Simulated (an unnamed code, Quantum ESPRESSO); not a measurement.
# 2H-MoSe2, 1 layer: the gap on the mesh at a withheld member of a series

How the rows were computed: Quantum ESPRESSO 7.5, PBE, SG15 norm-conserving. Cell and atoms are relaxed under PBE (GBRV files) and held. Screened hybrids with norm-conserving files, screening 0.106 per bohr, fixed occupations, a 9×9×1 mesh with exchange on 3×3×1 q points. Levels count from the potential in the middle of the vacuum. The series steps the share of short-range exact exchange (0.25 is HSE06, 0 is PBE).

```tsv
share of short-range exact exchange	gap on the mesh (eV)
0	1.457
0.1	1.689
0.2	1.934
0.25	2.062
0.3	2.194
0.4	2.476
```

To predict: What is the gap on the mesh at 0.15?

**Fit.** The rows at 0.1 and 0.2 give a slope of (1.934 − (1.689))/(0.2 − (0.1)) = 2.45, so a straight line gives 1.811 eV. A parabola through these and the row at 0 gives 1.810 eV.

**The withheld run.** 1.809 eV. The line misses by +0.002 and the parabola by +0.001 eV. Both misses are under 5 % of the step from the nearer row.

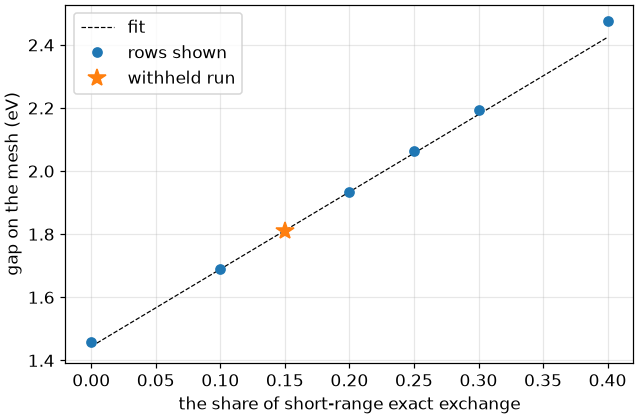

The rows shown, the fit and the withheld run.

Caveats: Gaps are those of the mesh; no spin-orbit coupling; the q mesh was not tested; the geometry stays that of PBE.

Wall times in the study that this comes from, which may hold more runs than are used here (MoSe2, 3 atoms), all on 4 MPI ranks of Arm Neoverse V1, shared host:

| program | run | level | k-mesh | cutoff | runs | wall time |
| --- | --- | --- | --- | --- | --- | --- |
| Quantum ESPRESSO's pw.x | SCF | PBE | 9×9×1 | 60 Ry | 1 | 9.9 s |
| Quantum ESPRESSO's pp.x | post-processing | PBE | – | – | 1 | 0.71 s |
| Quantum ESPRESSO's pw.x | SCF | screened hybrid | 9×9×1 | 60 Ry | 5 | 62 s to 1.8 min each |
| Quantum ESPRESSO's pp.x | post-processing | screened hybrid | – | – | 5 | 0.73 s each |
| Quantum ESPRESSO's pw.x | SCF | HSE06 | 9×9×1 | 60 Ry | 1 | 81 s |
| Quantum ESPRESSO's pp.x | post-processing | HSE06 | – | – | 1 | 0.74 s |

Each time is that of one step. Some steps read the files of earlier runs, which need not all be listed here.

[Logs are printed without paths, hosts, clocks, repeated set-up lines and the standing remarks that a program may print on its own settings, such as how far it seeks lower states.]
